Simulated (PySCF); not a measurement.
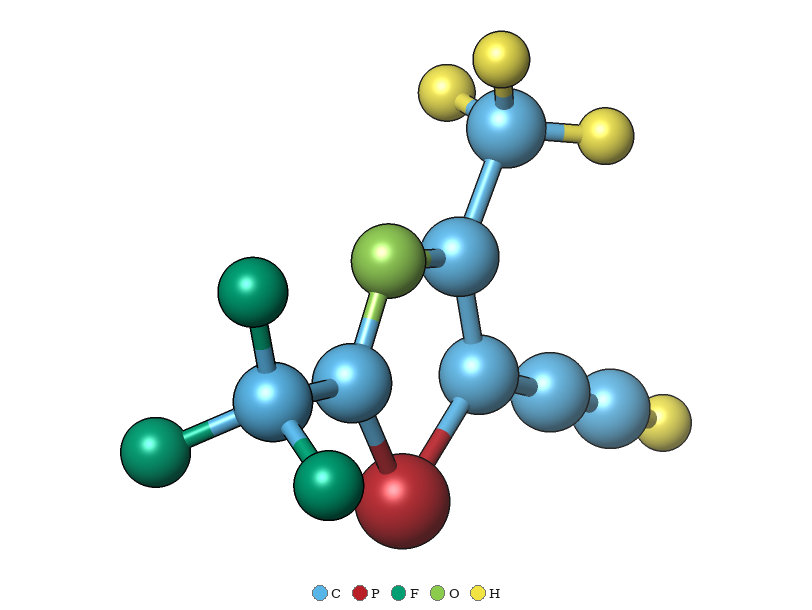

The computed structure is the end point of a GFN2-xTB optimisation. No frequency run is at hand to confirm it as a minimum. Properties computed with PBE0/pcSseg-1, gas phase (PySCF 2.14.0).

What does the calculation give?

The species is C7H4F3OP (`C#Cc1pc(C(F)(F)F)oc1C`).
- dipole moment: 3.71 D
- HOMO energy (Kohn–Sham orbital): −7.24 eV
- LUMO energy (Kohn–Sham orbital): −1.88 eV
- HOMO–LUMO gap: 5.36 eV

The geometry is semi-empirical. Around P such bond lengths and angles can be off by a tenth of an ångström or more and by several degrees, and values that hang on the shape move with them.

The PBE0/pcSseg-1 NMR shielding run behind this (16 atoms in its input) needed 63 s (wall time) on one thread of Arm Neoverse V1, with a peak memory of 1.1 GiB. The host was shared with other jobs.
